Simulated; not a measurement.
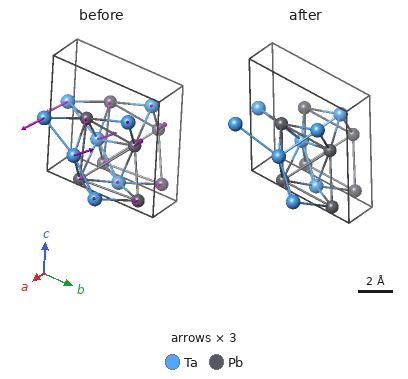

The structure of solid TaPb (a generated structure, set up in P1) (coarse preliminary run) before (left) and after (right) a relaxation, at one scale. The purple arrows give the displacements (the part carried along by the change of the cell is left out), magnified 3 times.

A ball-and-stick model of the cell of the calculation, repeated 2 × 1 × 1 with one cell outlined, seen slightly off an axis.

These are results of DFT PBE, scalar-relativistic, plane waves, PAW, not measurements. Set-up: plane-wave cutoff 420 eV; k-point mesh 4 × 4 × 4; occupations gaussian; smearing width 0.1 eV; no spin polarisation; cell and atoms relaxed; force threshold 0.04 eV/Å; at most 70 steps.

Summarise the run.

The atom that moves furthest relative to the cell is a Ta atom (0.52 Å roughly along [0 −1 −1]). Largest moves by element: Ta 0.52 Å, Pb 0.41 Å. The drawn cell changes as follows: a 4.713 → 5.238 Å (+11.1 %), b 6.834 → 6.542 Å (−4.3 %), c 6.834 → 6.602 Å (−3.4 %), α 110.6° → 119.7°, β 100.7° → 99.0°, γ 100.9° → 99.9°; the volume changes by −4.5 %. Some distances before and after: Ta–Ta 3.850 → 2.776 Å, Ta–Ta 3.774 → 2.772 Å, Pb–Pb 3.980 → 3.312 Å, Pb–Pb 3.944 → 3.308 Å. New near contacts form: Ta–Ta (3.77 → 2.77 Å), Ta–Ta (3.85 → 2.78 Å). The space group stays P1 (No. 1). The energy falls by 1.885 eV per cell of the calculation in 9 accepted moves (13 points after the start). The largest force component goes from 0.44 to 0.026 eV/Å. The pressure goes from 0.32 to −0.06 GPa. The line search rejected the trial steps at points 7, 10, 11 of the run, counted from 0. At 1 point the geometry stayed and the basis and grid were re-selected for the new cell (energy shift of 4.0 meV per cell of the calculation at most each time).

The PBE cell relaxation behind this (8 atoms in its input) needed 6.8 min of wall time on one thread of Intel Xeon Platinum 8488C (Sapphire Rapids), with a peak memory of 0.69 GiB. The command was `dft run input.yaml --threads 1 --pin off --max-ram 2560MiB --backend cpu --events-out ev --progress --plain --runs-dir out`. The host was shared, and the program was a development build.
